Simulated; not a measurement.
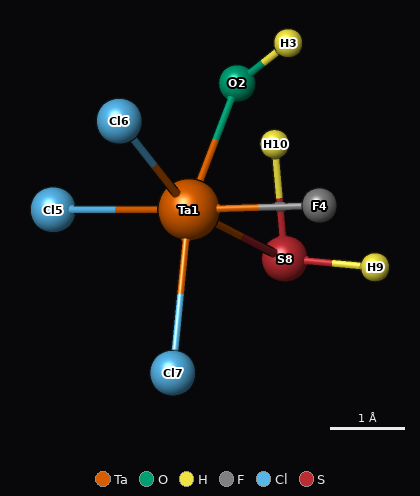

Figure 1. The starting structure (ball-and-stick view, seen at a tilt; atoms are numbered from 1 in the order of the input). Sticks mark near contacts. Bond lengths as drawn: Cl–Ta 2.31 to 2.33 Å, F–Ta 1.91 Å, H–O 0.98 Å, H–S 1.36 to 1.60 Å, O–Ta 2.11 Å and S–Ta 2.71 Å.

**TaH3SCl3OF: molecular dynamics (part 1 of 3)**

System: TaH3SCl3OF.
Method: RKS PBE/def2-SVP.

It belongs to a series of runs on one base structure; here: dynamics from the highest image of the converged band. Figures and captions count atoms from 1; the log counts them from 0 in places.

## The program's output
```
Engine: dft, aarch64-unknown-linux-gnu
Functional definition: PBE
  parameter kappa = 0.804
  parameter beta = 0.06672455060314922
  exchange = pbe_x(kappa = kappa, mu = beta*pi^2/3)
  correlation = pbe_c(beta = beta)
1559 factors; their error is unknown
mean field evaluation 1: about -54725.9410 eV, gradient 6.4e1 eV
mean field evaluation 2: about -54506.5589 eV, gradient 3.0e2 eV
mean field evaluation 4: about -54732.1589 eV, gradient 2.4e1 eV
mean field evaluation 8: about -54733.4549 eV, gradient 5.3e-1 eV
mean field evaluation 16: about -54733.3656 eV, gradient 2.0e-3 eV
mean field -54733.36562350 eV, -2011.4140870559 hartree, gradient 2.0e-5 eV, S^2 0.000000; 0 other end points of the search recorded, 0 dependent functions left out
the calculation of the forces begins
reference -54733.36568921 eV, -2011.4140894708 hartree; 50, 50 occupied and 97, 97 virtual orbitals, 1559 factors
md step     0: t =     0.00 fs  T =   300.0 K  F+E_penalty+E_count = -54733.36562350 eV  E_kin = 0.310224 eV  conserved = -54733.05539950 eV  (33 SCF iters)
these checks for a lower state are left out or cut short: starts, cluster_reference, orbital_swaps, neighbouring_geometries, increment
1559 factors; their error is unknown
mean field -54733.36317388 eV, -2011.4139970341 hartree, gradient 2.2e-5 eV, S^2 0.000000; 0 other end points of the search recorded, 0 dependent functions left out
the calculation of the forces begins
reference -54733.36323959 eV, -2011.4139994489 hartree; 50, 50 occupied and 97, 97 virtual orbitals, 1559 factors
md step     1: t =     0.50 fs  T =   297.7 K  F+E_penalty+E_count = -54733.36317388 eV  E_kin = 0.307824 eV  conserved = -54733.05534999 eV  (33 SCF iters)
[... from here on the SCF iterations and repeated set-up lines of each step are left out, up to the last step ...]
md step     2: t =     1.00 fs  T =   291.9 K  F+E_penalty+E_count = -54733.35704851 eV  E_kin = 0.301819 eV  conserved = -54733.05522977 eV  (33 SCF iters)
md step     3: t =     1.50 fs  T =   284.3 K  F+E_penalty+E_count = -54733.34912133 eV  E_kin = 0.294030 eV  conserved = -54733.05509159 eV  (33 SCF iters)
md step     4: t =     2.00 fs  T =   277.1 K  F+E_penalty+E_count = -54733.34156368 eV  E_kin = 0.286578 eV  conserved = -54733.05498551 eV  (33 SCF iters)
md step     5: t =     2.50 fs  T =   271.8 K  F+E_penalty+E_count = -54733.33604831 eV  E_kin = 0.281103 eV  conserved = -54733.05494520 eV  (33 SCF iters)
md step     6: t =     3.00 fs  T =   269.1 K  F+E_penalty+E_count = -54733.33320807 eV  E_kin = 0.278226 eV  conserved = -54733.05498185 eV  (33 SCF iters)
md step     7: t =     3.50 fs  T =   268.2 K  F+E_penalty+E_count = -54733.33245395 eV  E_kin = 0.277371 eV  conserved = -54733.05508309 eV  (33 SCF iters)
md step     8: t =     4.00 fs  T =   267.8 K  F+E_penalty+E_count = -54733.33218282 eV  E_kin = 0.276969 eV  conserved = -54733.05521345 eV  (33 SCF iters)
md step     9: t =     4.50 fs  T =   266.0 K  F+E_penalty+E_count = -54733.33035574 eV  E_kin = 0.275036 eV  conserved = -54733.05531979 eV  (33 SCF iters)
md step    10: t =     5.00 fs  T =   261.1 K  F+E_penalty+E_count = -54733.32533582 eV  E_kin = 0.269987 eV  conserved = -54733.05534865 eV  (33 SCF iters)
md step    11: t =     5.50 fs  T =   252.8 K  F+E_penalty+E_count = -54733.31671063 eV  E_kin = 0.261437 eV  conserved = -54733.05527347 eV  (33 SCF iters)
md step    12: t =     6.00 fs  T =   242.3 K  F+E_penalty+E_count = -54733.30567548 eV  E_kin = 0.250555 eV  conserved = -54733.05512013 eV  (33 SCF iters)
md step    13: t =     6.50 fs  T =   231.7 K  F+E_penalty+E_count = -54733.29460371 eV  E_kin = 0.239637 eV  conserved = -54733.05496676 eV  (33 SCF iters)
md step    14: t =     7.00 fs  T =   223.3 K  F+E_penalty+E_count = -54733.28584403 eV  E_kin = 0.230943 eV  conserved = -54733.05490120 eV  (33 SCF iters)
md step    15: t =     7.50 fs  T =   218.0 K  F+E_penalty+E_count = -54733.28039834 eV  E_kin = 0.225438 eV  conserved = -54733.05496014 eV  (33 SCF iters)
md step    16: t =     8.00 fs  T =   215.0 K  F+E_penalty+E_count = -54733.27737887 eV  E_kin = 0.222279 eV  conserved = -54733.05510032 eV  (33 SCF iters)
md step    17: t =     8.50 fs  T =   212.2 K  F+E_penalty+E_count = -54733.27464065 eV  E_kin = 0.219406 eV  conserved = -54733.05523422 eV  (32 SCF iters)
md step    18: t =     9.00 fs  T =   207.7 K  F+E_penalty+E_count = -54733.27009728 eV  E_kin = 0.214807 eV  conserved = -54733.05529053 eV  (33 SCF iters)
md step    19: t =     9.50 fs  T =   200.7 K  F+E_penalty+E_count = -54733.26282387 eV  E_kin = 0.207573 eV  conserved = -54733.05525067 eV  (33 SCF iters)
md step    20: t =    10.00 fs  T =   191.7 K  F+E_penalty+E_count = -54733.25337579 eV  E_kin = 0.198231 eV  conserved = -54733.05514500 eV  (34 SCF iters)
md step    21: t =    10.50 fs  T =   182.1 K  F+E_penalty+E_count = -54733.24335410 eV  E_kin = 0.188329 eV  conserved = -54733.05502529 eV  (34 SCF iters)
md step    22: t =    11.00 fs  T =   173.7 K  F+E_penalty+E_count = -54733.23460997 eV  E_kin = 0.179671 eV  conserved = -54733.05493946 eV  (35 SCF iters)
md step    23: t =    11.50 fs  T =   167.8 K  F+E_penalty+E_count = -54733.22848440 eV  E_kin = 0.173567 eV  conserved = -54733.05491767 eV  (34 SCF iters)
md step    24: t =    12.00 fs  T =   164.7 K  F+E_penalty+E_count = -54733.22532096 eV  E_kin = 0.170354 eV  conserved = -54733.05496744 eV  (34 SCF iters)
md step    25: t =    12.50 fs  T =   163.7 K  F+E_penalty+E_count = -54733.22434394 eV  E_kin = 0.169271 eV  conserved = -54733.05507253 eV  (34 SCF iters)
md step    26: t =    13.00 fs  T =   163.2 K  F+E_penalty+E_count = -54733.22391724 eV  E_kin = 0.168721 eV  conserved = -54733.05519596 eV  (34 SCF iters)
md step    27: t =    13.50 fs  T =   161.4 K  F+E_penalty+E_count = -54733.22214287 eV  E_kin = 0.166856 eV  conserved = -54733.05528644 eV  (34 SCF iters)
md step    28: t =    14.00 fs  T =   157.0 K  F+E_penalty+E_count = -54733.21767375 eV  E_kin = 0.162379 eV  conserved = -54733.05529437 eV  (34 SCF iters)
md step    29: t =    14.50 fs  T =   150.1 K  F+E_penalty+E_count = -54733.21046562 eV  E_kin = 0.155266 eV  conserved = -54733.05519972 eV  (34 SCF iters)
md step    30: t =    15.00 fs  T =   142.2 K  F+E_penalty+E_count = -54733.20205058 eV  E_kin = 0.147015 eV  conserved = -54733.05503575 eV  (34 SCF iters)
md step    31: t =    15.50 fs  T =   135.5 K  F+E_penalty+E_count = -54733.19499062 eV  E_kin = 0.140105 eV  conserved = -54733.05488547 eV  (34 SCF iters)
md step    32: t =    16.00 fs  T =   132.3 K  F+E_penalty+E_count = -54733.19160017 eV  E_kin = 0.136764 eV  conserved = -54733.05483633 eV  (34 SCF iters)
md step    33: t =    16.50 fs  T =   133.2 K  F+E_penalty+E_count = -54733.19263014 eV  E_kin = 0.137711 eV  conserved = -54733.05491924 eV  (33 SCF iters)
md step    34: t =    17.00 fs  T =   137.1 K  F+E_penalty+E_count = -54733.19680969 eV  E_kin = 0.141725 eV  conserved = -54733.05508459 eV  (32 SCF iters)
md step    35: t =    17.50 fs  T =   141.5 K  F+E_penalty+E_count = -54733.20158699 eV  E_kin = 0.146347 eV  conserved = -54733.05523966 eV  (34 SCF iters)
md step    36: t =    18.00 fs  T =   144.3 K  F+E_penalty+E_count = -54733.20453141 eV  E_kin = 0.149221 eV  conserved = -54733.05531067 eV  (34 SCF iters)
md step    37: t =    18.50 fs  T =   144.3 K  F+E_penalty+E_count = -54733.20448071 eV  E_kin = 0.149203 eV  conserved = -54733.05527793 eV  (34 SCF iters)
md step    38: t =    19.00 fs  T =   141.9 K  F+E_penalty+E_count = -54733.20187679 eV  E_kin = 0.146705 eV  conserved = -54733.05517157 eV  (33 SCF iters)
md step    39: t =    19.50 fs  T =   138.6 K  F+E_penalty+E_count = -54733.19833346 eV  E_kin = 0.143290 eV  conserved = -54733.05504319 eV  (33 SCF iters)
md step    40: t =    20.00 fs  T =   136.2 K  F+E_penalty+E_count = -54733.19583486 eV  E_kin = 0.140892 eV  conserved = -54733.05494314 eV  (33 SCF iters)
md step    41: t =    20.50 fs  T =   136.4 K  F+E_penalty+E_count = -54733.19594802 eV  E_kin = 0.141045 eV  conserved = -54733.05490325 eV  (33 SCF iters)
md step    42: t =    21.00 fs  T =   139.6 K  F+E_penalty+E_count = -54733.19929696 eV  E_kin = 0.144363 eV  conserved = -54733.05493444 eV  (33 SCF iters)
md step    43: t =    21.50 fs  T =   145.4 K  F+E_penalty+E_count = -54733.20538435 eV  E_kin = 0.150360 eV  conserved = -54733.05502463 eV  (33 SCF iters)
md step    44: t =    22.00 fs  T =   152.5 K  F+E_penalty+E_count = -54733.21278779 eV  E_kin = 0.157647 eV  conserved = -54733.05514050 eV  (33 SCF iters)
md step    45: t =    22.50 fs  T =   159.0 K  F+E_penalty+E_count = -54733.21970005 eV  E_kin = 0.164467 eV  conserved = -54733.05523272 eV  (33 SCF iters)
md step    46: t =    23.00 fs  T =   163.9 K  F+E_penalty+E_count = -54733.22470529 eV  E_kin = 0.169453 eV  conserved = -54733.05525267 eV  (33 SCF iters)
md step    47: t =    23.50 fs  T =   166.7 K  F+E_penalty+E_count = -54733.22752986 eV  E_kin = 0.172354 eV  conserved = -54733.05517609 eV  (33 SCF iters)
md step    48: t =    24.00 fs  T =   168.6 K  F+E_penalty+E_count = -54733.22938124 eV  E_kin = 0.174352 eV  conserved = -54733.05502882 eV  (33 SCF iters)
md step    49: t =    24.50 fs  T =   171.8 K  F+E_penalty+E_count = -54733.23252784 eV  E_kin = 0.177643 eV  conserved = -54733.05488470 eV  (33 SCF iters)
md step    50: t =    25.00 fs  T =   178.3 K  F+E_penalty+E_count = -54733.23917073 eV  E_kin = 0.184346 eV  conserved = -54733.05482494 eV  (33 SCF iters)
md step    51: t =    25.50 fs  T =   188.9 K  F+E_penalty+E_count = -54733.25022107 eV  E_kin = 0.195337 eV  conserved = -54733.05488455 eV  (33 SCF iters)
md step    52: t =    26.00 fs  T =   202.9 K  F+E_penalty+E_count = -54733.26480013 eV  E_kin = 0.209775 eV  conserved = -54733.05502519 eV  (33 SCF iters)
md step    53: t =    26.50 fs  T =   218.2 K  F+E_penalty+E_count = -54733.28081484 eV  E_kin = 0.225645 eV  conserved = -54733.05516942 eV  (33 SCF iters)
md step    54: t =    27.00 fs  T =   232.9 K  F+E_penalty+E_count = -54733.29612871 eV  E_kin = 0.240869 eV  conserved = -54733.05525965 eV  (33 SCF iters)
md step    55: t =    27.50 fs  T =   245.8 K  F+E_penalty+E_count = -54733.30946768 eV  E_kin = 0.254173 eV  conserved = -54733.05529437 eV  (33 SCF iters)
md step    56: t =    28.00 fs  T =   256.5 K  F+E_penalty+E_count = -54733.32051311 eV  E_kin = 0.265192 eV  conserved = -54733.05532116 eV  (33 SCF iters)
md step    57: t =    28.50 fs  T =   264.8 K  F+E_penalty+E_count = -54733.32924643 eV  E_kin = 0.273842 eV  conserved = -54733.05540398 eV  (34 SCF iters)
md step    58: t =    29.00 fs  T =   270.2 K  F+E_penalty+E_count = -54733.33503389 eV  E_kin = 0.279452 eV  conserved = -54733.05558168 eV  (33 SCF iters)
md step    59: t =    29.50 fs  T =   271.0 K  F+E_penalty+E_count = -54733.33608970 eV  E_kin = 0.280265 eV  conserved = -54733.05582448 eV  (33 SCF iters)
md step    60: t =    30.00 fs  T =   264.9 K  F+E_penalty+E_count = -54733.32994239 eV  E_kin = 0.273933 eV  conserved = -54733.05600917 eV  (33 SCF iters)
md step    61: t =    30.50 fs  T =   250.7 K  F+E_penalty+E_count = -54733.31523280 eV  E_kin = 0.259286 eV  conserved = -54733.05594687 eV  (33 SCF iters)
md step    62: t =    31.00 fs  T =   230.9 K  F+E_penalty+E_count = -54733.29430446 eV  E_kin = 0.238785 eV  conserved = -54733.05551990 eV  (33 SCF iters)
md step    63: t =    31.50 fs  T =   212.5 K  F+E_penalty+E_count = -54733.27457676 eV  E_kin = 0.219704 eV  conserved = -54733.05487309 eV  (32 SCF iters)
md step    64: t =    32.00 fs  T =   204.7 K  F+E_penalty+E_count = -54733.26613140 eV  E_kin = 0.211700 eV  conserved = -54733.05443162 eV  (33 SCF iters)
md step    65: t =    32.50 fs  T =   213.7 K  F+E_penalty+E_count = -54733.27557961 eV  E_kin = 0.221016 eV  conserved = -54733.05456348 eV  (33 SCF iters)
md step    66: t =    33.00 fs  T =   237.7 K  F+E_penalty+E_count = -54733.30097128 eV  E_kin = 0.245773 eV  conserved = -54733.05519873 eV  (32 SCF iters)
md step    67: t =    33.50 fs  T =   267.8 K  F+E_penalty+E_count = -54733.33281352 eV  E_kin = 0.276899 eV  conserved = -54733.05591484 eV  (33 SCF iters)
md step    68: t =    34.00 fs  T =   293.7 K  F+E_penalty+E_count = -54733.36004360 eV  E_kin = 0.303681 eV  conserved = -54733.05636253 eV  (32 SCF iters)
md step    69: t =    34.50 fs  T =   308.2 K  F+E_penalty+E_count = -54733.37520515 eV  E_kin = 0.318726 eV  conserved = -54733.05647925 eV  (33 SCF iters)
md step    70: t =    35.00 fs  T =   308.8 K  F+E_penalty+E_count = -54733.37571028 eV  E_kin = 0.319346 eV  conserved = -54733.05636476 eV  (32 SCF iters)
md step    71: t =    35.50 fs  T =   296.4 K  F+E_penalty+E_count = -54733.36265857 eV  E_kin = 0.306548 eV  conserved = -54733.05611052 eV  (33 SCF iters)
md step    72: t =    36.00 fs  T =   274.4 K  F+E_penalty+E_count = -54733.33955907 eV  E_kin = 0.283798 eV  conserved = -54733.05576120 eV  (33 SCF iters)
md step    73: t =    36.50 fs  T =   247.8 K  F+E_penalty+E_count = -54733.31161567 eV  E_kin = 0.256263 eV  conserved = -54733.05535272 eV  (33 SCF iters)
md step    74: t =    37.00 fs  T =   222.6 K  F+E_penalty+E_count = -54733.28511424 eV  E_kin = 0.230177 eV  conserved = -54733.05493762 eV  (33 SCF iters)
md step    75: t =    37.50 fs  T =   205.0 K  F+E_penalty+E_count = -54733.26655029 eV  E_kin = 0.211970 eV  conserved = -54733.05458053 eV  (33 SCF iters)
md step    76: t =    38.00 fs  T =   200.4 K  F+E_penalty+E_count = -54733.26155450 eV  E_kin = 0.207207 eV  conserved = -54733.05434703 eV  (33 SCF iters)
md step    77: t =    38.50 fs  T =   212.3 K  F+E_penalty+E_count = -54733.27381047 eV  E_kin = 0.219514 eV  conserved = -54733.05429695 eV  (33 SCF iters)
md step    78: t =    39.00 fs  T =   241.4 K  F+E_penalty+E_count = -54733.30407938 eV  E_kin = 0.249593 eV  conserved = -54733.05448682 eV  (33 SCF iters)
md step    79: t =    39.50 fs  T =   284.7 K  F+E_penalty+E_count = -54733.34934936 eV  E_kin = 0.294384 eV  conserved = -54733.05496561 eV  (33 SCF iters)
md step    80: t =    40.00 fs  T =   335.0 K  F+E_penalty+E_count = -54733.40221131 eV  E_kin = 0.346461 eV  conserved = -54733.05574992 eV  (34 SCF iters)
md step    81: t =    40.50 fs  T =   381.1 K  F+E_penalty+E_count = -54733.45088088 eV  E_kin = 0.394122 eV  conserved = -54733.05675871 eV  (34 SCF iters)
md step    82: t =    41.00 fs  T =   409.2 K  F+E_penalty+E_count = -54733.48085444 eV  E_kin = 0.423147 eV  conserved = -54733.05770783 eV  (34 SCF iters)
md step    83: t =    41.50 fs  T =   407.7 K  F+E_penalty+E_count = -54733.47963743 eV  E_kin = 0.421588 eV  conserved = -54733.05804937 eV  (34 SCF iters)
md step    84: t =    42.00 fs  T =   375.1 K  F+E_penalty+E_count = -54733.44502962 eV  E_kin = 0.387846 eV  conserved = -54733.05718333 eV  (34 SCF iters)
md step    85: t =    42.50 fs  T =   326.9 K  F+E_penalty+E_count = -54733.39319320 eV  E_kin = 0.338048 eV  conserved = -54733.05514506 eV  (33 SCF iters)
md step    86: t =    43.00 fs  T =   293.3 K  F+E_penalty+E_count = -54733.35655310 eV  E_kin = 0.303345 eV  conserved = -54733.05320772 eV  (34 SCF iters)
md step    87: t =    43.50 fs  T =   301.1 K  F+E_penalty+E_count = -54733.36437896 eV  E_kin = 0.311327 eV  conserved = -54733.05305202 eV  (33 SCF iters)
md step    88: t =    44.00 fs  T =   352.1 K  F+E_penalty+E_count = -54733.41894863 eV  E_kin = 0.364102 eV  conserved = -54733.05484660 eV  (34 SCF iters)
md step    89: t =    44.50 fs  T =   421.8 K  F+E_penalty+E_count = -54733.49322429 eV  E_kin = 0.436190 eV  conserved = -54733.05703381 eV  (33 SCF iters)
md step    90: t =    45.00 fs  T =   478.4 K  F+E_penalty+E_count = -54733.55286067 eV  E_kin = 0.494692 eV  conserved = -54733.05816892 eV  (32 SCF iters)
md step    91: t =    45.50 fs  T =   502.8 K  F+E_penalty+E_count = -54733.57791901 eV  E_kin = 0.519898 eV  conserved = -54733.05802143 eV  (33 SCF iters)
md step    92: t =    46.00 fs  T =   493.9 K  F+E_penalty+E_count = -54733.56783661 eV  E_kin = 0.510713 eV  conserved = -54733.05712313 eV  (32 SCF iters)
md step    93: t =    46.50 fs  T =   462.7 K  F+E_penalty+E_count = -54733.53449620 eV  E_kin = 0.478451 eV  conserved = -54733.05604528 eV  (33 SCF iters)
md step    94: t =    47.00 fs  T =   424.1 K  F+E_penalty+E_count = -54733.49366567 eV  E_kin = 0.438545 eV  conserved = -54733.05512077 eV  (33 SCF iters)
md step    95: t =    47.50 fs  T =   391.7 K  F+E_penalty+E_count = -54733.45950778 eV  E_kin = 0.405030 eV  conserved = -54733.05447820 eV  (33 SCF iters)
md step    96: t =    48.00 fs  T =   375.2 K  F+E_penalty+E_count = -54733.44214537 eV  E_kin = 0.388002 eV  conserved = -54733.05414344 eV  (33 SCF iters)
```

A run of the PBE/def2-SVP dynamics calculation behind this (10 atoms in its input) needed 7.7 min (wall time) on 4 threads of Arm Neoverse V2, with a peak memory of 0.24 GiB. The command was `dft run input.yaml --threads 4 --pin off --max-ram 5120MiB --backend cpu --events-out ev --progress --plain --runs-dir out`. The host was shared, and the program was a development build.
